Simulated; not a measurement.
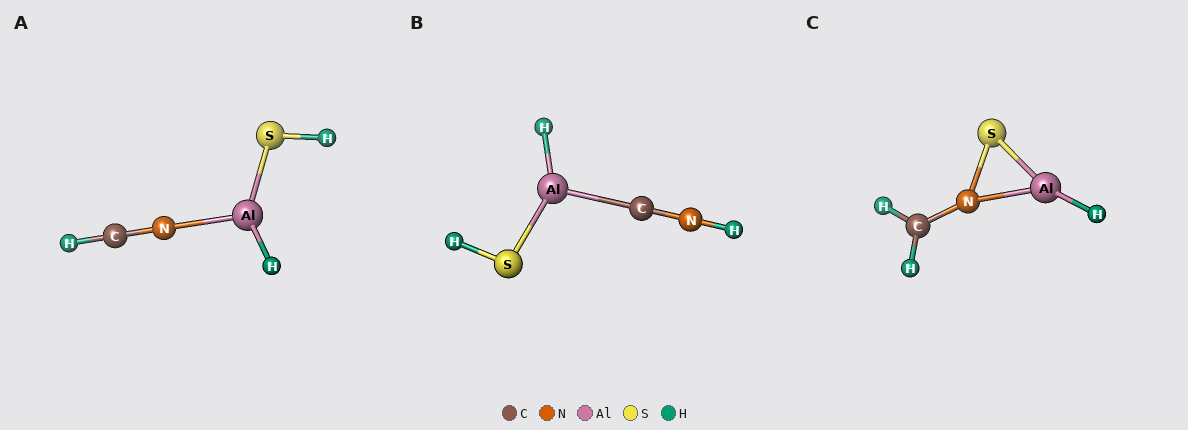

3 stationary structures of one formula. State: charge +1, singlet. Geometries: PBE0-D4/def2-TZVP. Electronic energies: RHF-CCSD(T) (frozen core)/def2-TZVPP, without zero-point energy. No frequency run is at hand to confirm each as a minimum. Each is one conformer, not always the lowest.

Which structure is the most stable?

A is lowest (Cs); B lies 13.0 kcal/mol above it (Cs), C lies 29.4 kcal/mol above it (Cs).

Run times: 3 timed runs behind this (CCSD(T)/def2-TZVPP; inputs of 7 atoms) took 37 to 40 s of wall time each, on 2 threads of Arm Neoverse V2. The hosts were shared, so the times are rough. The program was a development build.
